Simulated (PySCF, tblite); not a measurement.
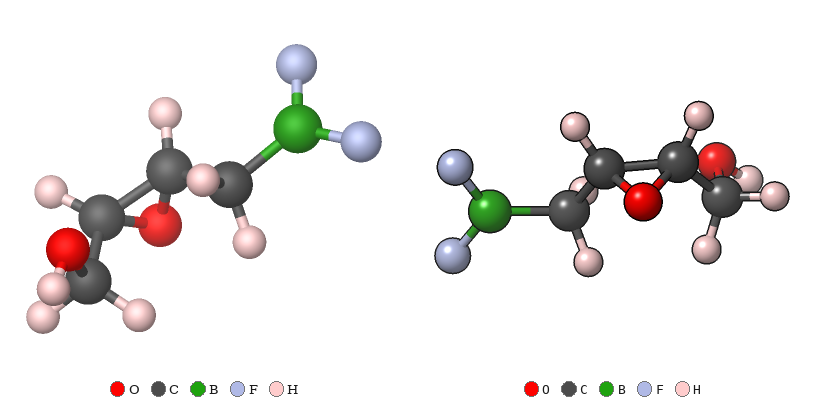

The same structure drawn twice, from different directions.

Computed geometry: GFN2-xTB optimisation. A GFN2-xTB frequency run at this geometry shows a minimum.

> What is the molecular formula?

C₄H₇BF₂O₂, 16 atoms: 4 carbon, 7 hydrogen, 1 boron, 2 fluorine and 2 oxygen.

> How many bonds of each kind are drawn?

6 C–H, 3 C–O, 3 C–C, 2 B–F, 1 C–B, 1 O–H.

> What is its SMILES?

OC[C@@H]1O[C@@H]1CB(F)F

> Name functional groups in it.

Among them: alcohol, ether.

The parts below concern this one geometry. Atoms keep their numbers from picture to picture.

**Symmetry**

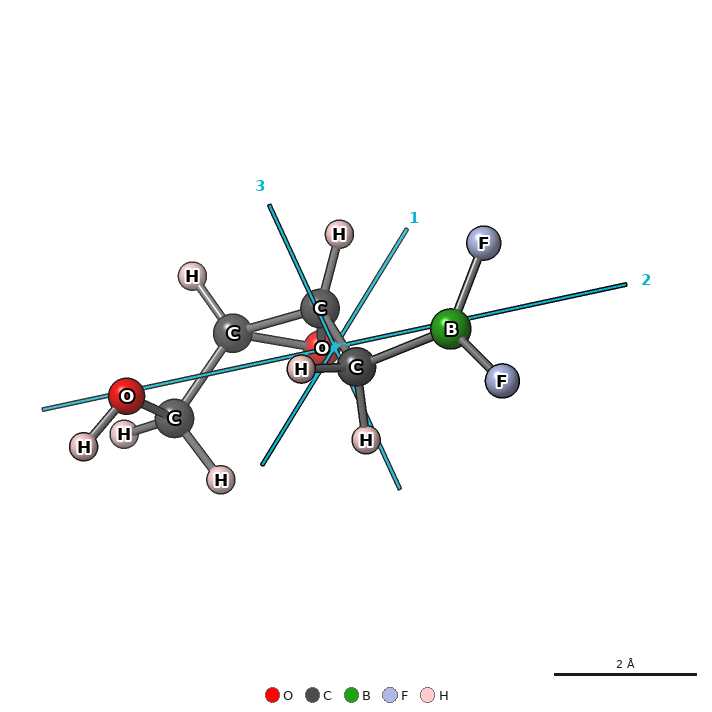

The three principal axes of inertia are drawn and numbered. Distant atoms are faded towards the background colour. A GFN2-xTB frequency run at this geometry shows a minimum. Masses are those of the most abundant isotopes; constants are for the rigid equilibrium geometry.

> Which line is the a axis (least moment of inertia), which b and which c?

a is line 2, b is line 1, c is line 3; the moments are 170, 651, 739 u Å².

> What kind of rotor is it, and what are its rotational constants in MHz?

An asymmetric top (C1): A = 2978, B = 776, C = 684 MHz. Ray's parameter κ is −0.92, close to the prolate limit.

**Dipole moment**

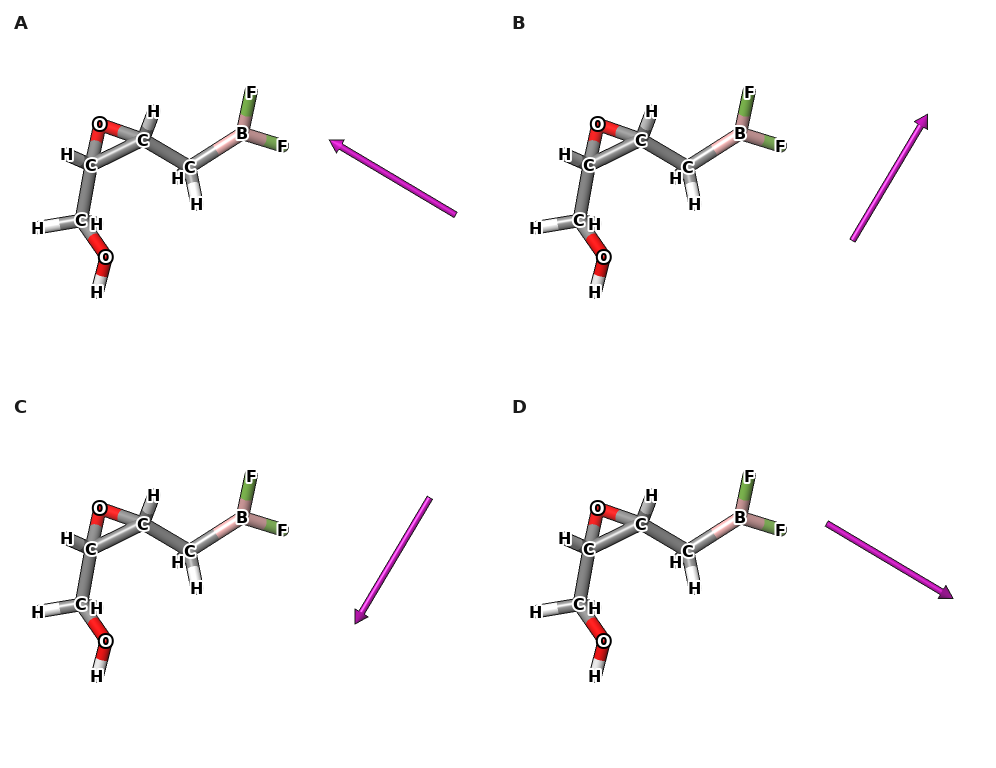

The same molecule four times, each with an arrow. A GFN2-xTB frequency run at this geometry shows a minimum. Properties computed with PBE0/pcSseg-1, gas phase (PySCF 2.14.0).

> Which arrow points along the dipole moment, from the negative to the positive end?

C. The dipole moment is 3.21 D.

**NMR shielding**

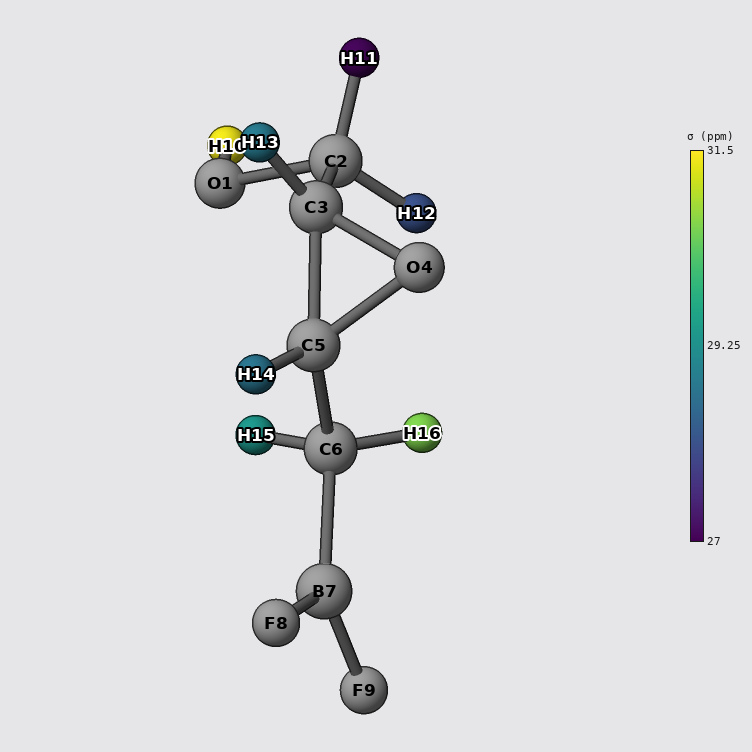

Atoms are coloured by their isotropic NMR shieldings (H only, the others grey). A GFN2-xTB frequency run at this geometry shows a minimum. Properties computed with GIAO PBE0/pcSseg-1 NMR shielding, non-relativistic, gas phase (PySCF 2.14.0).

> Which H atom is the most shielded (lowest chemical shift)?

H10 (31.38 ppm).

> Which H atom is the least shielded (highest chemical shift)?

H11 (27.08 ppm).

> How wide is the range of H shifts?

4.30 ppm.

List the isotropic NMR shieldings of the H atoms.

```csv
atom,σ (ppm)
H10,31.38
H11,27.08
H12,28.14
H13,28.84
H14,28.74
H15,29.39
H16,30.64
```

**Ring current**

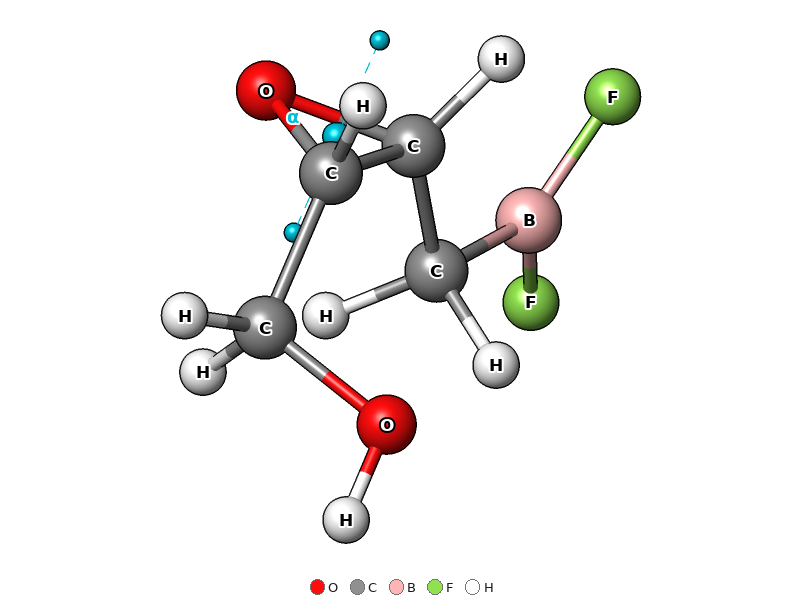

The small points mark where nucleus-independent chemical shifts (NICS) were computed: at the centre of each lettered ring and 1 Å above and below it. A GFN2-xTB frequency run at this geometry shows a minimum. Level of theory: GIAO PBE0/pcSseg-1 NMR shielding, non-relativistic, gas phase (PySCF 2.14.0).

Give NICS(0), NICS(1) and the out-of-plane component NICS(1)zz for each ring (means of the two sides).

```csv
ring,members,NICS(0),NICS(1),NICS(1)zz
α,C2O,−46.5,−6.0,−20.6
```

Values in ppm.

The geometry is semi-empirical. Around B such bond lengths and angles can be off by a tenth of an ångström or more and by several degrees, and values that hang on the shape move with them.

Wall times with 16 atoms in the input: PBE0/pcSseg-1 NMR shielding in PySCF, 28 s, on one thread of Arm Neoverse V2. The hosts were shared with other jobs.
